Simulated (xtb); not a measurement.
## CH₈BrNSi₂: single-point calculation

The run: single-point calculation of CH₈BrNSi₂, SMILES CN[SiH2][SiH2]Br. Method and program: GFN2-xTB (xtb 6.7.1).

The run did not end well. The geometry comes from this level: GFN2-xTB.

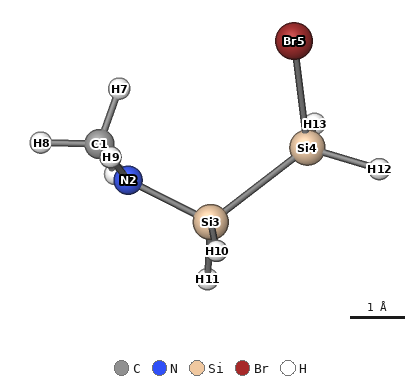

*The structure (ball-and-stick view, seen at a tilt; atoms are numbered from 1 in the order of the input).*

Bond lengths as drawn: Br–Si 2.24 Å, C–H 1.09 to 1.10 Å, C–N 1.44 Å, H–N 1.01 Å, H–Si 1.46 to 1.47 Å, N–Si 1.72 Å and Si–Si 2.32 Å.

Input (geom.xyz)
```
13

C     -1.119630    -1.250220     0.975250
N      0.214220    -0.724760     1.153110
Si     1.205010    -0.218100    -0.155460
Si     0.286410     1.452940    -1.478530
Br    -0.687950     2.995210    -0.171780
H     -1.144870    -1.851530     0.067900
H     -1.875400    -0.460880     0.889640
H     -1.384800    -1.888690     1.819390
H      0.305340    -0.242170     2.034480
H      2.441580     0.220690     0.491310
H      1.407880    -1.400840    -1.001740
H      1.190710     2.277370    -2.278820
H     -0.838490     1.091010    -2.344770
```

Machine: 1 thread of Intel Xeon @ 2.70GHz, 189 GiB of memory available, shared host.

Run as:
```bash
xtb geom.xyz --iterations 5 -u 0 -P 1 > out.txt 2> xtb.err
```

The program's output
```
* xtb version 6.7.1
   ID    Z sym.   atoms
    1    6 C      1
    2    7 N      2
    3   14 Si     3, 4
    4   35 Br     5
    5    1 H      6-13

           -------------------------------------------------
          |                Calculation Setup                |
           -------------------------------------------------

          program call               : xtb geom.xyz --iterations 5 -u 0 -P 1
          coordinate file            : geom.xyz
          omp threads                :                     1

           -------------------------------------------------
          |                 G F N 2 - x T B                 |
           -------------------------------------------------

      * Hamiltonian:
        H0-scaling (s, p, d)           1.850000    2.230000    2.230000
        zeta-weighting                 0.500000
      * Dispersion:
        s8                             2.700000
        a1                             0.520000
        a2                             5.000000
        s9                             5.000000
      * Repulsion:
        kExp                           1.500000    1.000000
        rExp                           1.000000
      * Coulomb:
        alpha                          2.000000
        third order                    shell-resolved
        anisotropic                    true
        a3                             3.000000
        a5                             4.000000
        cn-shift                       1.200000
        cn-exp                         4.000000
        max-rad                        5.000000

          ...................................................
          :                      SETUP                      :
          :.................................................:
          :  # basis functions                  46          :
          :  # atomic orbitals                  43          :
          :  # shells                           21          :
          :  # electrons                        32          :
          :  max. iterations                     5          :
          :  Hamiltonian                  GFN2-xTB          :
          :  restarted?                      false          :
          :  GBSA solvation                  false          :
          :  PC potential                    false          :
          :  electronic temp.          300.0000000     K    :
          :  accuracy                    1.0000000          :
          :  -> integral cutoff          0.2500000E+02      :
          :  -> integral neglect         0.1000000E-07      :
          :  -> SCF convergence          0.1000000E-05 Eh   :
          :  -> wf. convergence          0.1000000E-03 e    :
          :  Broyden damping             0.4000000          :
          :  net charge                          0          :
          :  unpaired electrons                  0          :
          ...................................................

 iter      E             dE          RMSdq      gap      omega  full diag
   1    -16.7879841 -0.167880E+02  0.609E+00    4.11       0.0  T
   2    -16.8758059 -0.878218E-01  0.286E+00    3.65       1.0  T
   3    -16.8814098 -0.560392E-02  0.227E+00    4.04       1.0  T
   4    -16.8856922 -0.428242E-02  0.104E+00    3.93       1.0  T
   5    -16.8860954 -0.403112E-03  0.693E-01    3.97       1.0  T

   *** convergence criteria cannot be satisfied within 5 iterations ***

         #    Occupation            Energy/Eh            Energy/eV
      -------------------------------------------------------------
         1        2.0000           -0.8368759             -22.7726
       ...           ...                  ...                  ...
        10        2.0000           -0.4462257             -12.1424
        11        2.0000           -0.4389801             -11.9453
        12        2.0000           -0.4340280             -11.8105
        13        2.0000           -0.4145595             -11.2807
        14        2.0000           -0.4034192             -10.9776
        15        2.0000           -0.3973485             -10.8124
        16        2.0000           -0.3655002              -9.9458 (HOMO)
        17                         -0.2195023              -5.9730 (LUMO)
        18                         -0.2147408              -5.8434
        19                         -0.1820187              -4.9530
        20                         -0.1681384              -4.5753
        21                         -0.1486807              -4.0458
       ...                                ...                  ...
        43                          0.9704480              26.4072
      -------------------------------------------------------------
                  HL-Gap            0.1459979 Eh            3.9728 eV
             Fermi-level           -0.2925012 Eh           -7.9594 eV

 SCC (total)                   0 d,  0 h,  0 min,  0.013 sec
 SCC setup                      ...        0 min,  0.000 sec (  1.013%)
 Dispersion                     ...        0 min,  0.000 sec (  0.605%)
 classical contributions        ...        0 min,  0.000 sec (  0.175%)
 integral evaluation            ...        0 min,  0.003 sec ( 21.545%)
 iterations                     ...        0 min,  0.004 sec ( 32.006%)
 molecular gradient             ...        0 min,  0.005 sec ( 42.322%)
 printout                       ...        0 min,  0.000 sec (  1.794%)

########################################################################
[ERROR] Program stopped due to fatal error
-3- Single point calculation terminated
-2- xtb_calculator_singlepoint: Electronic structure method terminated
-1- scf: Self consistent charge iterator did not converge
########################################################################
```

Standard error
```
ERROR STOP
Error termination. Backtrace:
abnormal termination of xtb
```

Outcome

- outcome: not converged
- electrons treated: 32
- basis functions: 46
- HOMO: −9.95 eV
- LUMO: −5.97 eV
- peak memory: 0.072 GiB

Settings chosen away from the usual ones: method = gfn2-xtb; task = energy; x = {"max_iter": 5}. The run did not converge. Its last values are not results.

Timing: the xtb run behind this (13 atoms in its input) lasted 0.12 s of wall time on one thread of Intel Xeon at 2.7 GHz. The machine was shared with other jobs.
